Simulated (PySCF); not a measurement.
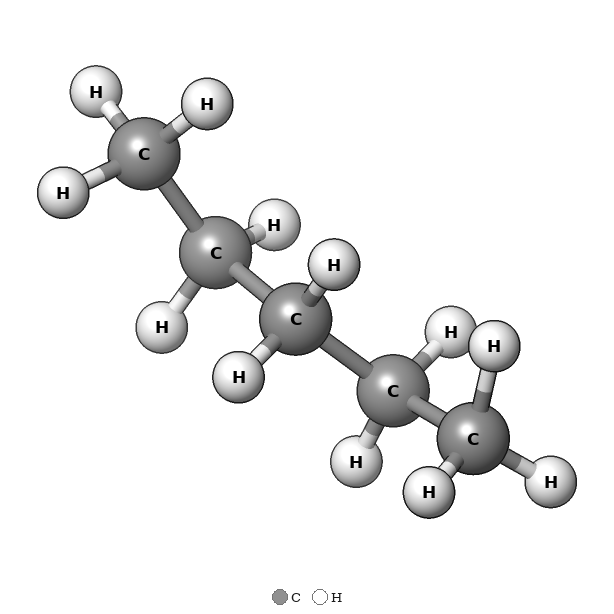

Geometry: a distorted geometry made from a computed GFN2-xTB structure, not a minimum. Properties computed with CAM-B3LYP/def2-SVPD, gas phase (PySCF 2.14.0). Excitations: vertical, linear response.

Predict the main results.

The species is C₅H₁₂ (`CCCCC`).
- dipole moment: 0.29 D
- HOMO energy (Kohn–Sham orbital): −9.88 eV
- LUMO energy (Kohn–Sham orbital): 1.41 eV
- HOMO–LUMO gap: 11.29 eV
- mean static polarisability: 67.3 bohr³
- lowest vertical singlet excitation: 8.28 eV
- its oscillator strength: 0.008
- brightest of the 5 lowest singlets: 9.03 eV
- its oscillator strength: 0.03

The TDDFT CAM-B3LYP/def2-SVPD run behind this (17 atoms in its input) took 28 s (wall time) on one thread (processor not recorded).
